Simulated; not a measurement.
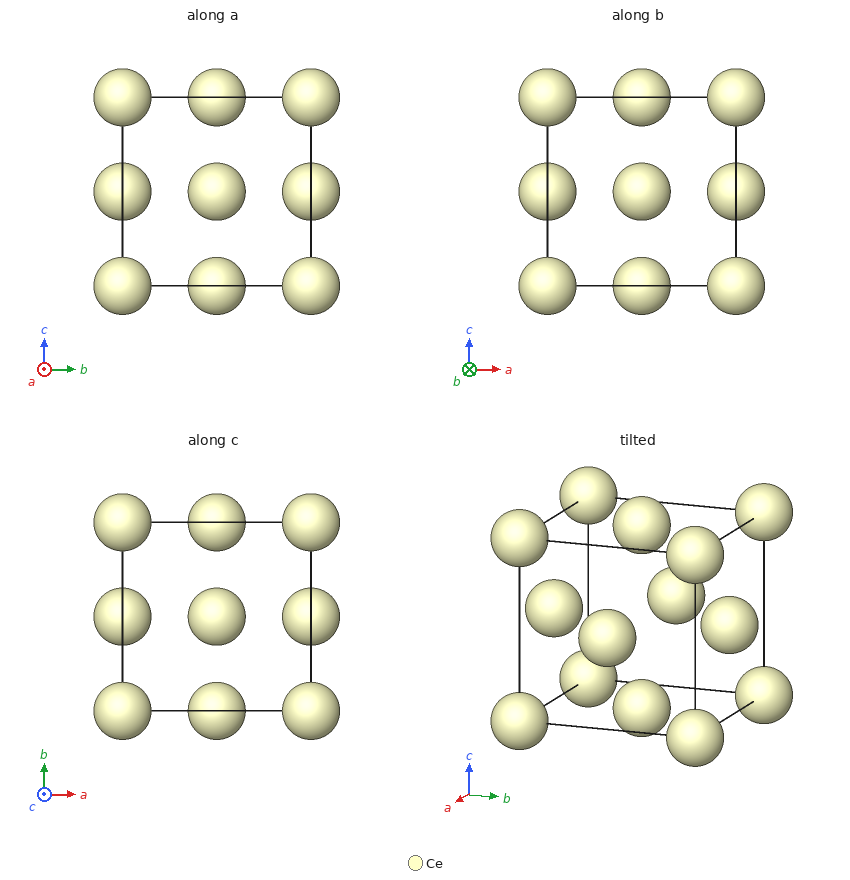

Spheres-only drawing of the structure, looking along the a axis, along the b axis, along the c axis and slightly off an axis. The frame is the conventional unit cell; atoms at its boundary are shown with their periodic copies.

Lattice parameters: a = 5.304 Å, b = 5.304 Å, c = 5.304 Å, α = 90.00°, β = 90.00°, γ = 90.00°.

### From the views, write a table of Wyckoff sites.

Space group Fm-3m (No. 225).
```csv
atom,site,x,y,z
Ce,4a,0.0000,0.0000,0.0000
```

It goes back to the standard structure of this element. Earlier steps of the study may have refined or changed the cell and positions. It was run through an electronic-structure code as a DFT input.

The PBE+U single point behind this took 2.9 s (wall time) on 4 threads (processor not recorded). The program was a development build.
